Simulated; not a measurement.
**LuSb: how the settings move a single-point run**

Question: which choices in the input matter for LuSb? The cell is built on a prototype (NiAs type) and needn't be the phase found in nature.

Computed with an electronic-structure code (reference: DFT, PBE, plane waves, PAW, unless a step's input says otherwise).

2 further runs of the same task are left out: 1 for a known fault of the program, 1 that didn't finish.

### 1 The structure to begin with

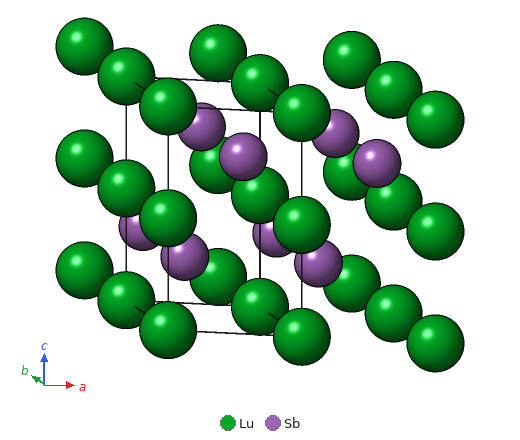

Start, viewed slightly off an axis; lutetium green, antimony purple. 2×2×1 cells are drawn. Atoms on the faces are drawn again on the opposite ones.

As a file:

```xyz
4
Lattice="4.2935 0.0000 0.0000 -2.1467 3.7183 0.0000 0.0000 0.0000 7.2164" Properties=species:S:1:pos:R:3 pbc="T T T"
Lu    0.0000    0.0000    0.0000
Lu    0.0000    0.0000    3.6082
Sb    0.0000    2.4788    1.8041
Sb    2.1467    1.2394    5.4123
```

### 2 Baseline

File input.yaml:

```yaml
crystal:
  lattice:
    - [4.2934907102, 0.0, 0.0]
    - [-2.1467453551, 3.7182720259, 0.0]
    - [0.0, 0.0, 7.2164042443]
  atoms:
    - { symbol: Lu, position: [0.0, 0.0, 0.0] }
    - { symbol: Lu, position: [0.0, 0.0, 0.5] }
    - { symbol: Sb, position: [0.3333333333, 0.6666666667, 0.25] }
    - { symbol: Sb, position: [0.6666666667, 0.3333333333, 0.75] }
kpoints:
  mp_grid: { grid: [6, 6, 4] }
hamiltonian:
  xc: pbe
scf:
  occupations: { method: fermi_dirac, width: 0.02 }
  n_extra_bands: 5
output:
  forces: true
  stress: true
  eigenvalues: true
```

On the command line:

```console
dft run input.yaml --threads 4 --pin off --max-ram 3686MiB --backend cpu --events-out ev --progress --plain --runs-dir out
```

Output, cut to the lines that bear on the results:

```text
Warning: RAYON_NUM_THREADS=4 ignored (pool sized by the plan → 4); use --threads N
scf.n_extra_bands = 5 over 40 filled bands (N_el = 80.0): the run solves 45 bands
[...]
Pseudopotentials: kind: paw
Pseudopotential: Lu, paw, valence charge 25, recommended cutoff 420 eV (normal), Lu.paw
Pseudopotential: Sb, paw, valence charge 15, recommended cutoff 420 eV (normal), Sb.paw
Functional definition: PBE
[...]
Crystal: 4 atoms, lattice volume = 115.205 Å³
Basis set: ecut = 420 eV, 2251 PW (Γ), exchange–correlation on 60×60×100 points (8 copies of the dense FFT grid, shifted against one another)
Bands: 45, of which v1, the nominal top of the filled ones, is band 40 counted from 1 (39 counted from 0)
Symmetry: 24 space group operations
Space group: P63/mmc (ITA 194), of the structure as read, at distance tolerance 4.9e-5 Å
k-points: 21 of 144
[...]
SCF iter   1: F=—  HF=-42437.691428 eV  |F-HF|=—  |Δ(HF+E_count)|=         —  Δρ=1.44e-3  dr2=1.55e-3  ethr=1.77e-3  ⟨swp⟩=7.1  Hψ=4180  notcnv=0
[...]
SCF iter   7: F=-42437.688004 eV  HF=-42437.688004 eV  |F-HF|=4.73e-10  |Δ(HF+E_count)|=   9.26e-8  Δρ=1.96e-6  dr2=3.63e-9  ethr=1.25e-10  ⟨swp⟩=11.3  Hψ=6328  notcnv=0
[...]
SCF converged after 7 iterations
Free energy (F): -42437.688004 eV
[...]
E sigma→0 (E₀):  -42437.686842 eV
Entropy (-TS):   -0.002324 eV (-0.581 meV/atom)
Fermi energy:    11.904500 eV
[...]
--- Forces (eV/Å), atoms counted from 1 ---
  atom   1  Lu     0.00000000    -0.00000000    -0.00000000
  atom   2  Lu    -0.00000000     0.00000000    -0.00000000
  atom   3  Sb     0.00000000    -0.00000000     0.00000000
  atom   4  Sb     0.00000000     0.00000000     0.00000000
[...]
--- Stress (GPa, compression-positive) ---
        0.508510      -0.000000       0.000000
       -0.000000       0.508510       0.000000
        0.000000       0.000000       0.602361
  P = ⅓ Tr σ = 0.5398 GPa (5.398 kbar)
--- Band table (eV; the first three rows and the last of 21) ---
[...]
```

It took 2.2 s on 4 threads of an Arm CPU, shared host; peak memory 0.49 GiB.

### 3 Changed: mp_grid.shift [0.5, 0.5, 0.5]

Changes to input.yaml since step 2:

```diff
@@ -11,3 +11,3 @@
 kpoints:
-  mp_grid: { grid: [6, 6, 4] }
+  mp_grid: { grid: [6, 6, 4], shift: [0.5, 0.5, 0.5] }
 hamiltonian:
```

On the command line:

```console
dft run input.yaml --threads 4 --pin off --max-ram 3686MiB --backend cpu --events-out ev --progress --plain --runs-dir out
```

Output, cut to the lines that bear on the results:

```text
Warning: crystal.symmetry: narrowed to the stabiliser of the k-point mesh — unitary ops 24 → 8; excluded 16 operations that carry a point of the 6×6×4 mesh (shift [0.5, 0.5, 0.5]) off the mesh (the run samples exactly the mesh kpoints.mp_grid names, as under crystal.symmetry.detect: [...]
Warning: RAYON_NUM_THREADS=4 ignored (pool sized by the plan → 4); use --threads N
scf.n_extra_bands = 5 over 40 filled bands (N_el = 80.0): the run solves 45 bands
[...]
[... 4 set-up lines as earlier in the session ...]
[...]
Crystal: 4 atoms, lattice volume = 115.205 Å³
Basis set: ecut = 420 eV, 2251 PW (Γ), exchange–correlation on 60×60×100 points (8 copies of the dense FFT grid, shifted against one another)
Bands: 45, of which v1, the nominal top of the filled ones, is band 40 counted from 1 (39 counted from 0)
Symmetry: 8 space group operations
k-points: 24 of 144
[...]
SCF iter   1: F=—  HF=-42437.730932 eV  |F-HF|=—  |Δ(HF+E_count)|=         —  Δρ=1.53e-3  dr2=2.23e-3  ethr=1.77e-3  ⟨swp⟩=7.6  Hψ=4913  notcnv=0
[...]
SCF iter   7: F=-42437.727014 eV  HF=-42437.727014 eV  |F-HF|=2.62e-9  |Δ(HF+E_count)|=   5.34e-8  Δρ=5.91e-6  dr2=2.99e-8  ethr=1.25e-10  ⟨swp⟩=11.9  Hψ=7626  notcnv=0
[...]
SCF converged after 7 iterations
Free energy (F): -42437.727014 eV
[...]
E sigma→0 (E₀):  -42437.727013 eV
Entropy (-TS):   -0.000002 eV (-0.000 meV/atom)
Fermi energy:    11.994968 eV
[...]
--- Forces (eV/Å), atoms counted from 1 ---
  atom   1  Lu     0.00000000     0.00000000    -0.00000000
  atom   2  Lu     0.00000000     0.00000000     0.00000000
  atom   3  Sb    -0.00625728     0.00361264     0.00000000
  atom   4  Sb     0.00625728    -0.00361264     0.00000000
[...]
--- Stress (GPa, compression-positive) ---
        0.260673       0.104253       0.000000
        0.104253       0.381054       0.000000
        0.000000       0.000000       0.698934
  P = ⅓ Tr σ = 0.4469 GPa (4.469 kbar)
--- Band table (eV; the first three rows and the last of 24) ---
[...]
```

It took 2.3 s on 4 threads of an Arm CPU, shared host; peak memory 0.49 GiB.

Changing the k-point mesh moves the energy by -9.8 meV/atom. Sampling errors of the energy have no fixed sign.

### 4 Changing settings: mp_grid.grid [4, 4, 4]

Changes to input.yaml since step 2:

```diff
@@ -11,3 +11,3 @@
 kpoints:
-  mp_grid: { grid: [6, 6, 4] }
+  mp_grid: { grid: [4, 4, 4] }
 hamiltonian:
```

On the command line:

```console
dft run input.yaml --threads 4 --pin off --max-ram 3686MiB --backend cpu --events-out ev --progress --plain --runs-dir out
```

Output, cut to the lines that bear on the results:

```text
Warning: RAYON_NUM_THREADS=4 ignored (pool sized by the plan → 4); use --threads N
scf.n_extra_bands = 5 over 40 filled bands (N_el = 80.0): the run solves 45 bands
[...]
[... 4 set-up lines as earlier in the session ...]
[...]
Crystal: 4 atoms, lattice volume = 115.205 Å³
Basis set: ecut = 420 eV, 2251 PW (Γ), exchange–correlation on 60×60×100 points (8 copies of the dense FFT grid, shifted against one another)
Bands: 45, of which v1, the nominal top of the filled ones, is band 40 counted from 1 (39 counted from 0)
[... 2 set-up lines as earlier in the session ...]
k-points: 12 of 64
[...]
SCF iter   1: F=—  HF=-42437.619459 eV  |F-HF|=—  |Δ(HF+E_count)|=         —  Δρ=1.41e-3  dr2=1.34e-3  ethr=1.77e-3  ⟨swp⟩=7.1  Hψ=2377  notcnv=0
[...]
SCF iter   7: F=-42437.616148 eV  HF=-42437.616148 eV  |F-HF|=4.63e-9  |Δ(HF+E_count)|=   1.06e-7  Δρ=2.32e-6  dr2=7.42e-9  ethr=1.25e-10  ⟨swp⟩=11.1  Hψ=3576  notcnv=0
[...]
SCF converged after 7 iterations
Free energy (F): -42437.616148 eV
[...]
E sigma→0 (E₀):  -42437.614175 eV
Entropy (-TS):   -0.003946 eV (-0.986 meV/atom)
Fermi energy:    11.953694 eV
[...]
--- Forces (eV/Å), atoms counted from 1 ---
  atom   1  Lu    -0.00000000     0.00000000     0.00000000
  atom   2  Lu    -0.00000000    -0.00000000     0.00000000
  atom   3  Sb     0.00000000    -0.00000000     0.00000000
  atom   4  Sb     0.00000000     0.00000000     0.00000000
[...]
--- Stress (GPa, compression-positive) ---
        0.673276       0.000000       0.000000
        0.000000       0.673276       0.000000
        0.000000       0.000000       0.374142
  P = ⅓ Tr σ = 0.5736 GPa (5.736 kbar)
--- Band table (eV; the first three rows and the last of 12) ---
[...]
```

It took 1.4 s on 4 threads of an Arm CPU, shared host; peak memory 0.47 GiB.

Changing the k-point mesh moves the energy by +18.0 meV/atom. Sampling errors of the energy have no fixed sign. Cost: 1.4 s against 2.2 s.

### 5 Changing settings: mp_grid.grid [5, 5, 5]

Changes to input.yaml since step 2:

```diff
@@ -11,3 +11,3 @@
 kpoints:
-  mp_grid: { grid: [6, 6, 4] }
+  mp_grid: { grid: [5, 5, 5] }
 hamiltonian:
```

On the command line:

```console
dft run input.yaml --threads 4 --pin off --max-ram 3686MiB --backend cpu --events-out ev --progress --plain --runs-dir out
```

Output, cut to the lines that bear on the results:

```text
Warning: RAYON_NUM_THREADS=4 ignored (pool sized by the plan → 4); use --threads N
scf.n_extra_bands = 5 over 40 filled bands (N_el = 80.0): the run solves 45 bands
[...]
[... 4 set-up lines as earlier in the session ...]
[...]
Crystal: 4 atoms, lattice volume = 115.205 Å³
Basis set: ecut = 420 eV, 2251 PW (Γ), exchange–correlation on 60×60×100 points (8 copies of the dense FFT grid, shifted against one another)
Bands: 45, of which v1, the nominal top of the filled ones, is band 40 counted from 1 (39 counted from 0)
[... 2 set-up lines as earlier in the session ...]
k-points: 15 of 125
[...]
SCF iter   1: F=—  HF=-42437.678763 eV  |F-HF|=—  |Δ(HF+E_count)|=         —  Δρ=1.44e-3  dr2=1.47e-3  ethr=1.77e-3  ⟨swp⟩=7.6  Hψ=3028  notcnv=0
[...]
SCF iter   7: F=-42437.674858 eV  HF=-42437.674858 eV  |F-HF|=2.12e-9  |Δ(HF+E_count)|=   3.56e-8  Δρ=1.67e-6  dr2=1.53e-9  ethr=9.77e-11  ⟨swp⟩=6.2  Hψ=3370  notcnv=0
[...]
SCF converged after 7 iterations
Free energy (F): -42437.674858 eV
[...]
E sigma→0 (E₀):  -42437.674340 eV
Entropy (-TS):   -0.001035 eV (-0.259 meV/atom)
Fermi energy:    11.887199 eV
[...]
--- Forces (eV/Å), atoms counted from 1 ---
  atom   1  Lu     0.00000000    -0.00000000     0.00000000
  atom   2  Lu    -0.00000000     0.00000000     0.00000000
  atom   3  Sb     0.00000000    -0.00000000     0.00000000
  atom   4  Sb    -0.00000000     0.00000000     0.00000000
[...]
--- Stress (GPa, compression-positive) ---
        0.591749       0.000000       0.000000
        0.000000       0.591749       0.000000
        0.000000       0.000000       0.510393
  P = ⅓ Tr σ = 0.5646 GPa (5.646 kbar)
--- Band table (eV; the first three rows and the last of 15) ---
[...]
```

Wall time 1.9 s (4 threads of an Arm CPU, shared host); peak memory 0.47 GiB.

Changing the k-point mesh moves the energy by +3.3 meV/atom. Sampling errors of the energy have no fixed sign.

### 6 Variant: dispersion d4

Changes to input.yaml since step 2:

```diff
@@ -14,2 +14,3 @@
   xc: pbe
+  dispersion: d4
 scf:
```

On the command line:

```console
dft run input.yaml --threads 4 --pin off --max-ram 3686MiB --backend cpu --events-out ev --progress --plain --runs-dir out
```

Output, cut to the lines that bear on the results:

```text
Warning: RAYON_NUM_THREADS=4 ignored (pool sized by the plan → 4); use --threads N
scf.n_extra_bands = 5 over 40 filled bands (N_el = 80.0): the run solves 45 bands
[...]
[... 4 set-up lines as earlier in the session ...]
[...]
Crystal: 4 atoms, lattice volume = 115.205 Å³
Basis set: ecut = 420 eV, 2251 PW (Γ), exchange–correlation on 60×60×100 points (8 copies of the dense FFT grid, shifted against one another)
Bands: 45, of which v1, the nominal top of the filled ones, is band 40 counted from 1 (39 counted from 0)
[... 2 set-up lines as earlier in the session ...]
k-points: 21 of 144
[...]
SCF iter   1: F=—  HF=-42439.120658 eV  |F-HF|=—  |Δ(HF+E_count)|=         —  Δρ=1.44e-3  dr2=1.55e-3  ethr=1.77e-3  ⟨swp⟩=7.1  Hψ=4180  notcnv=0
[...]
SCF iter   7: F=-42439.117233 eV  HF=-42439.117233 eV  |F-HF|=4.80e-10  |Δ(HF+E_count)|=   9.26e-8  Δρ=1.96e-6  dr2=3.63e-9  ethr=1.25e-10  ⟨swp⟩=11.3  Hψ=6328  notcnv=0
[...]
SCF converged after 7 iterations
Free energy (F): -42439.117233 eV
[...]
E sigma→0 (E₀):  -42439.116071 eV
Entropy (-TS):   -0.002324 eV (-0.581 meV/atom)
Fermi energy:    11.904500 eV
[...]
--- Forces (eV/Å), atoms counted from 1 ---
  atom   1  Lu     0.00000000     0.00000000     0.00000000
  atom   2  Lu     0.00000000    -0.00000000     0.00000000
  atom   3  Sb    -0.00000000    -0.00000000     0.00000000
  atom   4  Sb     0.00000000     0.00000000     0.00000000
[...]
--- Stress (GPa, compression-positive) ---
       -1.525218      -0.000000       0.000000
        0.000000      -1.525218       0.000000
        0.000000       0.000000      -1.455480
  P = ⅓ Tr σ = -1.5020 GPa (-15.020 kbar)
--- Band table (eV; the first three rows and the last of 21) ---
[...]
```

It took 2.2 s on 4 threads of an Arm CPU, shared host; peak memory 0.49 GiB.

The energy moves by -357.3 meV/atom, nearly all of it the dispersion term itself (-357.3 meV/atom); that offset belongs to the model and is no gain or loss of stability; the pressure goes from 0.5 to -1.5 GPa.

### 7 Changing settings: accuracy high

Changes to input.yaml since step 2:

```diff
@@ -21 +21,2 @@
   eigenvalues: true
+accuracy: high
```

On the command line:

```console
dft run input.yaml --threads 4 --pin off --max-ram 3686MiB --backend cpu --events-out ev --progress --plain --runs-dir out
```

Output, cut to the lines that bear on the results:

```text
Warning: RAYON_NUM_THREADS=4 ignored (pool sized by the plan → 4); use --threads N
scf.n_extra_bands = 5 over 40 filled bands (N_el = 80.0): the run solves 45 bands
[...]
[... 4 set-up lines as earlier in the session ...]
[...]
Crystal: 4 atoms, lattice volume = 115.205 Å³
Basis set: ecut = 420 eV, 2251 PW (Γ), exchange–correlation on 72×72×120 points (8 copies of the dense FFT grid, shifted against one another)
Bands: 45, of which v1, the nominal top of the filled ones, is band 40 counted from 1 (39 counted from 0)
[... 2 set-up lines as earlier in the session ...]
k-points: 21 of 144
[...]
SCF iter   1: F=—  HF=-42437.691424 eV  |F-HF|=—  |Δ(HF+E_count)|=         —  Δρ=1.44e-3  dr2=1.55e-3  ethr=1.77e-3  ⟨swp⟩=7.1  Hψ=4180  notcnv=0
[...]
SCF iter   8: F=-42437.688004 eV  HF=-42437.688004 eV  |F-HF|=7.28e-12  |Δ(HF+E_count)|=   1.67e-9  Δρ=2.81e-7  dr2=6.73e-11  ethr=1.00e-12  ⟨swp⟩=5.9  Hψ=5956  notcnv=0
[...]
SCF converged after 8 iterations
Free energy (F): -42437.688004 eV
[...]
E sigma→0 (E₀):  -42437.686842 eV
Entropy (-TS):   -0.002324 eV (-0.581 meV/atom)
Fermi energy:    11.904492 eV
[...]
--- Forces (eV/Å), atoms counted from 1 ---
  atom   1  Lu     0.00000000    -0.00000000    -0.00000000
  atom   2  Lu     0.00000000    -0.00000000     0.00000000
  atom   3  Sb    -0.00000000    -0.00000000     0.00000000
  atom   4  Sb    -0.00000000     0.00000000     0.00000000
[...]
--- Stress (GPa, compression-positive) ---
        0.508468       0.000000       0.000000
        0.000000       0.508468       0.000000
        0.000000       0.000000       0.602339
  P = ⅓ Tr σ = 0.5398 GPa (5.398 kbar)
--- Band table (eV; the first three rows and the last of 21) ---
[...]
```

Wall time 2.6 s (4 threads of an Arm CPU, shared host); peak memory 0.51 GiB.

The changed input (accuracy level) leaves the energy the same to the digits printed.

### 8 Variant: ecutwfc 350

Changes to input.yaml since step 2:

```diff
@@ -21 +21,3 @@
   eigenvalues: true
+basis:
+  ecutwfc: 350
```

On the command line:

```console
dft run input.yaml --threads 4 --pin off --max-ram 3686MiB --backend cpu --events-out ev --progress --plain --runs-dir out
```

Output, cut to the lines that bear on the results:

```text
Warning: basis.ecutwfc = 350 eV is below the records' recommended 420 eV, and the density's cutoff is lower with it unless basis.ecutrho_ratio is high enough to keep the records' density cutoff: compare with a run at a higher cutoff
Warning: RAYON_NUM_THREADS=4 ignored (pool sized by the plan → 4); use --threads N
scf.n_extra_bands = 5 over 40 filled bands (N_el = 80.0): the run solves 45 bands
[...]
[... 4 set-up lines as earlier in the session ...]
[...]
Crystal: 4 atoms, lattice volume = 115.205 Å³
Basis set: ecut = 350 eV, 1739 PW (Γ), exchange–correlation on 54×54×90 points (8 copies of the dense FFT grid, shifted against one another)
Bands: 45, of which v1, the nominal top of the filled ones, is band 40 counted from 1 (39 counted from 0)
[... 2 set-up lines as earlier in the session ...]
k-points: 21 of 144
[...]
SCF iter   1: F=—  HF=-42437.670611 eV  |F-HF|=—  |Δ(HF+E_count)|=         —  Δρ=1.32e-3  dr2=1.40e-3  ethr=1.77e-3  ⟨swp⟩=6.9  Hψ=3572  notcnv=0
[...]
SCF iter   7: F=-42437.671561 eV  HF=-42437.671561 eV  |F-HF|=1.62e-9  |Δ(HF+E_count)|=   8.06e-8  Δρ=8.44e-7  dr2=6.90e-10  ethr=1.00e-10  ⟨swp⟩=6.1  Hψ=4605  notcnv=0
[...]
SCF converged after 7 iterations
Free energy (F): -42437.671561 eV
[...]
E sigma→0 (E₀):  -42437.670397 eV
Entropy (-TS):   -0.002328 eV (-0.582 meV/atom)
Fermi energy:    11.904643 eV
[...]
--- Forces (eV/Å), atoms counted from 1 ---
  atom   1  Lu     0.00000000     0.00000000     0.00000000
  atom   2  Lu     0.00000000     0.00000000     0.00000000
  atom   3  Sb     0.00000000    -0.00000000     0.00000000
  atom   4  Sb     0.00000000     0.00000000     0.00000000
[...]
--- Stress (GPa, compression-positive) ---
        0.501002       0.000000       0.000000
        0.000000       0.501002       0.000000
        0.000000       0.000000       0.597149
  P = ⅓ Tr σ = 0.5331 GPa (5.331 kbar)
--- Band table (eV; the first three rows and the last of 21) ---
[...]
```

It took 1.8 s on 4 threads of an Arm CPU, shared host; peak memory 0.45 GiB.

Changing the cutoff moves the energy by +4.1 meV/atom. The lower cutoff gives the higher energy: the smaller basis describes the state less well. The log warns that the cutoff is under what these potentials recommend, so the shift is basis error.

### 9 All runs together

```tsv
run	ending	energy change	pressure (GPa)	gap (eV)	force (eV/Å)	cycles	time
reference	converged	0	0.5	0.00	0.00	7	2.2 s
1: mp_grid.shift [0.5, 0.5, 0.5]	converged	-9.8 meV/atom	0.4	0.00	0.01	7	2.3 s
2: mp_grid.grid [4, 4, 4]	converged	+18.0 meV/atom	0.6	0.00	0.00	7	1.4 s
3: mp_grid.grid [5, 5, 5]	converged	+3.3 meV/atom	0.6	0.00	0.00	7	1.9 s
4: dispersion d4	converged	-357.3 meV/atom (offset of the dispersion model)	-1.5	0.00	0.00	7	2.2 s
5: accuracy high	converged	0.0 meV/atom	0.5	0.00	0.00	8	2.6 s
6: ecutwfc 350	converged	+4.1 meV/atom	0.5	0.00	0.00	7	1.8 s
```

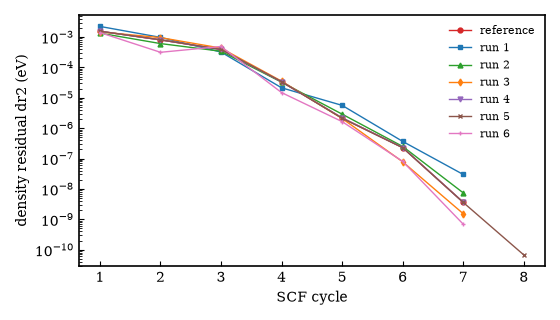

Residual by cycle in the longest SCF loop of each run; runs are numbered as in the table.

What this shows: Of the converged runs whose energies compare with the reference's, «mp_grid.grid [4, 4, 4]» moves the energy most (+18.0 meV/atom). Run 6 ran under the cutoff that the potentials recommend, as the log warns, so basis error is mixed into its values.
